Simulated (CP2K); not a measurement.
# GeSiH5OF (SMILES F[SiH2][O][GeH3]): a chain of runs, part 2 of 2

CP2K 2026.2. Earlier steps stand in the parts before.

## Step 3: A short trajectory at PM6 (NVT dynamics, thermostat CSVR) (run 2)

job.inp reads:

```
&GLOBAL
  PROJECT job
  RUN_TYPE MD
  PRINT_LEVEL LOW
  SEED 2412
&END GLOBAL

&FORCE_EVAL
  METHOD QS
  &DFT
    CHARGE 0
    MULTIPLICITY 1
    &QS
      METHOD PM6
      EPS_DEFAULT 1.0E-10
      &SE
        &COULOMB
          CUTOFF [angstrom] 50
          RC_RANGE [angstrom] 0
        &END COULOMB
        &EXCHANGE
          CUTOFF [angstrom] 50
          RC_RANGE [angstrom] 0
        &END EXCHANGE
      &END SE
    &END QS
    &POISSON
      PERIODIC NONE
      POISSON_SOLVER ANALYTIC
    &END POISSON
    &SCF
      SCF_GUESS ATOMIC
      EPS_SCF 1.0E-06
      MAX_SCF 100
      ADDED_MOS 2
      &DIAGONALIZATION
        ALGORITHM STANDARD
      &END DIAGONALIZATION
      &MIXING
        METHOD DIRECT_P_MIXING
        ALPHA 0.4
      &END MIXING
    &END SCF
    &PRINT
      &MOMENTS
        PERIODIC F
        REFERENCE COM
        MAX_MOMENT 1
      &END MOMENTS
      &MULLIKEN OFF
      &END MULLIKEN
      &HIRSHFELD OFF
      &END HIRSHFELD
    &END PRINT
  &END DFT
  &SUBSYS
    &CELL
      ABC [angstrom] 14.5 14.6 14.7
      PERIODIC NONE
    &END CELL
    &COORD
      F      4.829778     7.651727     8.858086
      Si     6.011464     8.465430     8.192208
      O      6.908761     7.491447     7.176055
      Ge     8.032022     6.169076     5.869881
      H      6.840900     8.927807     9.277435
      H      5.392677     9.520762     7.428851
      H      7.252456     6.469697     4.618198
      H      7.742623     4.892500     6.612398
      H      9.362473     6.841814     6.073056
    &END COORD
    &TOPOLOGY
      &CENTER_COORDINATES
      &END CENTER_COORDINATES
    &END TOPOLOGY
  &END SUBSYS
&END FORCE_EVAL

&MOTION
  &MD
    ENSEMBLE NVT
    STEPS 30
    TIMESTEP 1
    TEMPERATURE 500
    &THERMOSTAT
      TYPE CSVR
      REGION GLOBAL
      &CSVR
        TIMECON [fs] 50
      &END CSVR
    &END THERMOSTAT
  &END MD
  &PRINT
    &TRAJECTORY
      &EACH
        MD 1
      &END EACH
    &END TRAJECTORY
    &FORCES ON
      &EACH
        MD 1
      &END EACH
    &END FORCES
    &RESTART OFF
    &END RESTART
    &RESTART_HISTORY OFF
    &END RESTART_HISTORY
  &END PRINT
&END MOTION
```

Launch:

```
$ OMP_NUM_THREADS=1 cp2k.psmp -i job.inp > job.out 2>&1
```

The program printed:

```text
CP2K| version string:                                       CP2K version 2026.2
 CP2K| Input file name                                                   job.inp

 GLOBAL| Basis set file name                                           BASIS_SET
 GLOBAL| Potential file name                                           POTENTIAL
 GLOBAL| Coordinate file name                                      __STD_INPUT__
 GLOBAL| Method name                                                        CP2K
 GLOBAL| Project name                                                        job
 GLOBAL| Run type                                                             MD
 GLOBAL| FFT library                                                       FFTW3
 GLOBAL| Diagonalization library                                       ScaLAPACK
 GLOBAL| Global print level                                                  LOW
 GLOBAL| Total number of message passing processes                             1
 GLOBAL| Number of threads for this process                                    1
 GLOBAL| CPU model name                                                  UNKNOWN

 GENERATE|  Preliminary Number of Bonds generated:                             0
 GENERATE|  Achieved consistency in connectivity generation.

                                   2008 - 2015

 SEMIEMPIRICAL|                             Coulomb Integral cutoff/taper values
 SEMIEMPIRICAL| Cutoff [a.u.]                                             94.486
 SEMIEMPIRICAL| Taper  [a.u.]                                             94.486
 SEMIEMPIRICAL| Range  [a.u.]                                              0.000

 SEMIEMPIRICAL|                            Exchange Integral cutoff/taper values
 SEMIEMPIRICAL| Cutoff [a.u.]                                             94.486
 SEMIEMPIRICAL| Taper  [a.u.]                                             94.486
 SEMIEMPIRICAL| Range  [a.u.]                                              0.000

 TOTAL NUMBERS AND MAXIMUM NUMBERS

  Total number of            - Atomic kinds:                                   5
                             - Atoms:                                          9
                             - Shell sets:                                    14
                             - Shells:                                        14
                             - Primitive Cartesian functions:                 84
                             - Cartesian basis functions:                     27
                             - Spherical basis functions:                     26

  Maximum angular momentum of the orbital basis functions:                     2

 SCF PARAMETERS         Density guess:                                    ATOMIC
                        --------------------------------------------------------
                        max_scf:                                             100
                        max_scf_history:                                       0
                        max_diis:                                              4
                        --------------------------------------------------------
                        eps_scf:                                        1.00E-06
                        eps_scf_history:                                0.00E+00
                        eps_diis:                                       1.00E-01
                        eps_eigval:                                     1.00E-05
                        --------------------------------------------------------
                        level_shift [a.u.]:                             0.000000
                        added MOs                                         2    0
                        --------------------------------------------------------
                        Mixing method:                           DIRECT_P_MIXING
                        --------------------------------------------------------
                        No outer SCF

 MD_PAR| Molecular dynamics protocol (MD input parameters)
 MD_PAR| Ensemble type                                                       NVT
 MD_PAR| Number of time steps                                                 30
 MD_PAR| Time step [fs]                                                 1.000000
 MD_PAR| Temperature [K]                                              500.000000
 MD_PAR| Temperature tolerance [K]                                      0.000000
 MD_PAR| Print MD information every                                    1 step(s)
 MD_PAR| File type   Print frequency [steps]                          File names
 MD_PAR| Coordinates          1                                    job-pos-1.xyz
 MD_PAR| Velocities           1                                    job-vel-1.xyz
 MD_PAR| Energies             1                                       job-1.ener
 MD_PAR| Dump                20                                    job-1.restart

 ROT| Rotational analysis information
 ROT| Principal axes and moments of inertia [a.u.]
 ROT|                           1                   2                   3
 ROT| Eigenvalues      2.35437797611E+05   3.38812781999E+06   3.54109369538E+06
 ROT|      x              0.612373386377      0.516601758176      0.598432501713
 ROT|      y             -0.474104409394      0.845717199205     -0.244923310369
 ROT|      z             -0.632632472017     -0.133734970814      0.762817876647
 ROT| Number of rotovibrational vectors                                        6

[... 64 lines left out ...]
 SE_DIPOLE| Dipole type                                             non-periodic
[... 51 lines left out ...]
  Total energy [eV]:                                         -981.71426799348149
[... 40 lines left out ...]
  Step     Update method      Time    Convergence         Total energy    Change
[... 25 lines left out ...]
 SE_DIPOLE| Moment [Debye]         -3.99492778       2.79447757       4.02107897
[... 57 lines left out ...]
 SE_DIPOLE| Dipole type                                             non-periodic
[... 54 lines left out ...]
  Total energy [eV]:                                         -981.60819443440926
[... 40 lines left out ...]
  Step     Update method      Time    Convergence         Total energy    Change
[... 25 lines left out ...]
 SE_DIPOLE| Moment [Debye]         -3.80364037       2.53853568       3.82919478
[... 57 lines left out ...]
 SE_DIPOLE| Dipole type                                             non-periodic
[... 54 lines left out ...]
  Total energy [eV]:                                         -981.55607912487005
[... 40 lines left out ...]
  Step     Update method      Time    Convergence         Total energy    Change
[... 25 lines left out ...]
 SE_DIPOLE| Moment [Debye]         -3.59286630       2.35931635       3.70683205
[... 57 lines left out ...]
 SE_DIPOLE| Dipole type                                             non-periodic
[... 53 lines left out ...]
  Total energy [eV]:                                         -981.43268011047530
[... 40 lines left out ...]
  Step     Update method      Time    Convergence         Total energy    Change
[... 24 lines left out ...]
 SE_DIPOLE| Moment [Debye]         -3.46156211       2.26913321       3.66878326
[... 57 lines left out ...]
 SE_DIPOLE| Dipole type                                             non-periodic
[... 53 lines left out ...]
  Total energy [eV]:                                         -981.43425928540375
[... 40 lines left out ...]
  Step     Update method      Time    Convergence         Total energy    Change
[... 24 lines left out ...]
 SE_DIPOLE| Moment [Debye]         -3.41187137       2.26050036       3.71187562
[... 56 lines left out ...]
 SE_DIPOLE| Dipole type                                             non-periodic
[... 53 lines left out ...]
  Total energy [eV]:                                         -981.44212444195261
[... 40 lines left out ...]
  Step     Update method      Time    Convergence         Total energy    Change
[... 24 lines left out ...]
 SE_DIPOLE| Moment [Debye]         -3.43985075       2.37749848       3.83963918
[... 56 lines left out ...]
 SE_DIPOLE| Dipole type                                             non-periodic
[... 54 lines left out ...]
  Total energy [eV]:                                         -981.47498535991849
[... 40 lines left out ...]
  Step     Update method      Time    Convergence         Total energy    Change
[... 25 lines left out ...]
 SE_DIPOLE| Moment [Debye]         -3.48565869       2.61646330       4.04960115
[... 57 lines left out ...]
 SE_DIPOLE| Dipole type                                             non-periodic
[... 54 lines left out ...]
  Total energy [eV]:                                         -981.54349916900617
[... 40 lines left out ...]
  Step     Update method      Time    Convergence         Total energy    Change
[... 25 lines left out ...]
 SE_DIPOLE| Moment [Debye]         -3.56864450       2.93610347       4.36772362
[... 57 lines left out ...]
 SE_DIPOLE| Dipole type                                             non-periodic
[... 54 lines left out ...]
  Total energy [eV]:                                         -981.45820323726491
[... 40 lines left out ...]
  Step     Update method      Time    Convergence         Total energy    Change
[... 25 lines left out ...]
 SE_DIPOLE| Moment [Debye]         -3.71685418       3.25157129       4.71223464
[... 57 lines left out ...]
 SE_DIPOLE| Dipole type                                             non-periodic
[... 54 lines left out ...]
  Total energy [eV]:                                         -981.42110680574217
[... 40 lines left out ...]
  Step     Update method      Time    Convergence         Total energy    Change
[... 11 lines left out ...]
  *** SCF run converged in     9 steps ***

  Core-core repulsion energy [eV]:                           1306.33075913048447
  Core Hamiltonian energy [eV]:                             -1634.12561991572511
  Two-electron integral energy [eV]:                        -1307.17444954044549
  Electronic energy [eV]:                                   -2287.71284468594786

  Total energy [eV]:                                         -981.38208555546328

  Atomic reference energy [eV]:                               979.90043265234613
  Heat of formation [kcal/mol]:                               -34.16773034970806

 SE_DIPOLE| Dipole type                                             non-periodic
 SE_DIPOLE| Moment [a.u.]          -1.54092861       1.39901370       1.97146412
 SE_DIPOLE| Moment [Debye]         -3.91664949       3.55593780       5.01096148
 SE_DIPOLE| Derivative [a.u.]      -0.00000986       0.00015469       0.00018024

 ENERGY| Total FORCE_EVAL ( QS ) energy [hartree]            -36.065129606373290

 MD| ***************************************************************************
 MD| Step number                                                              29
 MD| Time [fs]                                                         29.000000
 MD| Conserved quantity [hartree]                            -0.360611551592E+02
 MD| ---------------------------------------------------------------------------
 MD|                                          Instantaneous             Averages
 MD| CPU time per MD step [s]                      0.019883             0.020730
 MD| Energy drift per atom [K]           0.244315660831E+01   0.256931025134E+01
 MD| Potential energy [hartree]         -0.360651296064E+02  -0.360694585990E+02
 MD| Kinetic energy [hartree]            0.157056663963E-01   0.127732615684E-01
 MD| Temperature [K]                             472.328693           384.140207
 MD| ***************************************************************************
 MD| Estimated peak process memory after this step [MiB]                     141

 --------------------------
 MD STEP:           30 / 30
 --------------------------

 Extrapolation method: ASPC

 Number of electrons:                                                         26
 Number of occupied orbitals:                                                 13
 Number of molecular orbitals:                                                15

 Number of orbital functions:                                                 26
 Number of independent orbital functions:                                     26

 SCF WAVEFUNCTION OPTIMIZATION

  Step     Update method      Time    Convergence         Total energy    Change
  ------------------------------------------------------------------------------
     1 P_Mix/Diag. 0.40E+00    0.0     0.00480591       -36.0631902256 -3.61E+01
     2 P_Mix/Diag. 0.40E+00    0.0     0.00355838       -36.0632072383 -1.70E-05
     3 DIIS/Diag.  0.19E-03    0.0     0.00432095       -36.0632201804 -1.29E-05
     4 DIIS/Diag.  0.96E-04    0.0     0.00023580       -36.0632502153 -3.00E-05
     5 DIIS/Diag.  0.19E-03    0.0     0.00016756       -36.0632497619  4.53E-07
     6 DIIS/Diag.  0.13E-03    0.0     0.00038838       -36.0632501147 -3.53E-07
     7 DIIS/Diag.  0.22E-05    0.0     0.00001071       -36.0632504538 -3.39E-07
     8 DIIS/Diag.  0.69E-06    0.0     0.00000267       -36.0632504540 -1.99E-10
     9 DIIS/Diag.  0.15E-06    0.0     0.00000042       -36.0632504540 -1.13E-11

  *** SCF run converged in     9 steps ***

  Core-core repulsion energy [eV]:                           1308.34173758599650
  Core Hamiltonian energy [eV]:                             -1634.01349128271750
  Two-electron integral energy [eV]:                        -1311.31839504536492
  Electronic energy [eV]:                                   -2289.67268880539996

  Total energy [eV]:                                         -981.33095121940346

  Atomic reference energy [eV]:                               979.90043265234613
  Heat of formation [kcal/mol]:                               -32.98854445372162

 SE_DIPOLE| Dipole type                                             non-periodic
 SE_DIPOLE| Moment [a.u.]          -1.56718315       1.43579272       2.00476898
 SE_DIPOLE| Moment [Debye]         -3.98338186       3.64942072       5.09561399
 SE_DIPOLE| Derivative [a.u.]      -0.00000514       0.00014703       0.00016346

 ENERGY| Total FORCE_EVAL ( QS ) energy [hartree]            -36.063250454018345

 MD| ***************************************************************************
 MD| Step number                                                              30
 MD| Time [fs]                                                         30.000000
 MD| Conserved quantity [hartree]                            -0.360611194485E+02
 MD| ---------------------------------------------------------------------------
 MD|                                          Instantaneous             Averages
 MD| CPU time per MD step [s]                      0.020116             0.020710
 MD| Energy drift per atom [K]           0.369610472241E+01   0.260687006704E+01
 MD| Potential energy [hartree]         -0.360632504540E+02  -0.360692516608E+02
 MD| Kinetic energy [hartree]            0.131841080487E-01   0.127869564511E-01
 MD| Temperature [K]                             396.495912           384.552064
 MD| ***************************************************************************
 MD| Estimated peak process memory after this step [MiB]                     141

 MEMORY| Estimated peak process memory [MiB]                                 141

 -------------------------------------------------------------------------------
 -                                                                             -
 -                                T I M I N G                                  -
 -                                                                             -
 -------------------------------------------------------------------------------
 SUBROUTINE                       CALLS  ASD         SELF TIME        TOTAL TIME
                                MAXIMUM       AVERAGE  MAXIMUM  AVERAGE  MAXIMUM
 CP2K                                 1  1.0    0.003    0.003    0.633    0.633
 qs_mol_dyn_low                       1  2.0    0.004    0.004    0.626    0.626
 qs_forces                           31  4.0    0.002    0.002    0.548    0.548
 velocity_verlet                     30  3.0    0.005    0.005    0.528    0.528
 qs_energies                         31  5.0    0.001    0.001    0.489    0.489
 scf_env_do_scf                      31  6.0    0.001    0.001    0.421    0.421
 scf_env_do_scf_inner_loop          278  6.9    0.014    0.014    0.420    0.420
 qs_scf_new_mos                     278  7.9    0.002    0.002    0.279    0.279
 calculate_dm_sparse                308  9.0    0.001    0.001    0.185    0.185
 cp_dbcsr_plus_fm_fm_t              308 10.0    0.003    0.003    0.183    0.183
 dbcsr_multiply_generic             308 11.0    0.008    0.008    0.137    0.137
 rebuild_ks_matrix                  309  8.6    0.000    0.000    0.122    0.122
 build_se_fock_matrix               309  9.6    0.003    0.003    0.121    0.121
 qs_ks_update_qs_env                278  7.9    0.001    0.001    0.100    0.100
 build_fock_matrix_coulomb          309 10.6    0.030    0.030    0.083    0.083
 -------------------------------------------------------------------------------

 -------------------------------------------------------------------------------
```

Wall time 0.88 s (1 thread of Arm Neoverse V1, shared host).

The path in brief:

```csv
step,potential energy change (eV),largest force (eV/Å),temperature (K)
0,0.0000,0.0085,500
2,0.0489,0.9552,450
4,0.1200,1.2443,384
6,0.1523,1.2417,348
8,0.2097,1.3442,271
10,0.2956,1.8490,196
12,0.3136,1.6139,229
14,0.2786,1.6580,308
16,0.2861,1.6488,347
18,0.2817,1.5955,298
20,0.2160,1.4904,459
22,0.1847,1.3302,538
24,0.2441,1.4101,486
26,0.2806,1.1808,499
28,0.3071,1.0686,507
30,0.3973,2.2639,396
```

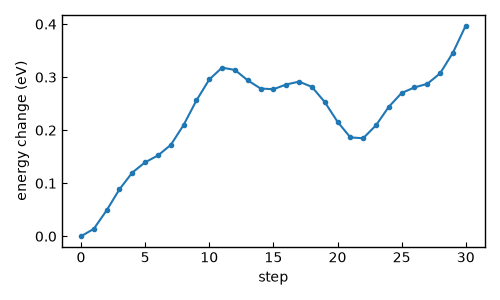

Energy along the run.

## Step 4: Summary of results

This closing draws on all 2 parts.

```
                                      quantity           value
           run 1, PM6: total energy at the end    -36.07785 Eh
                     run 1, PM6: dipole moment          6.58 D
                 run 1, PM6: heat of formation  -42.2 kcal/mol
run 2, PM6: potential energy of the last frame    -36.06325 Eh
```

In words: The optimisation (run 1, PM6) took 20 steps. The run spans only 30 fs, so it is not equilibrated: the temperature averages 442 K over its second half, against 500 K at the start.
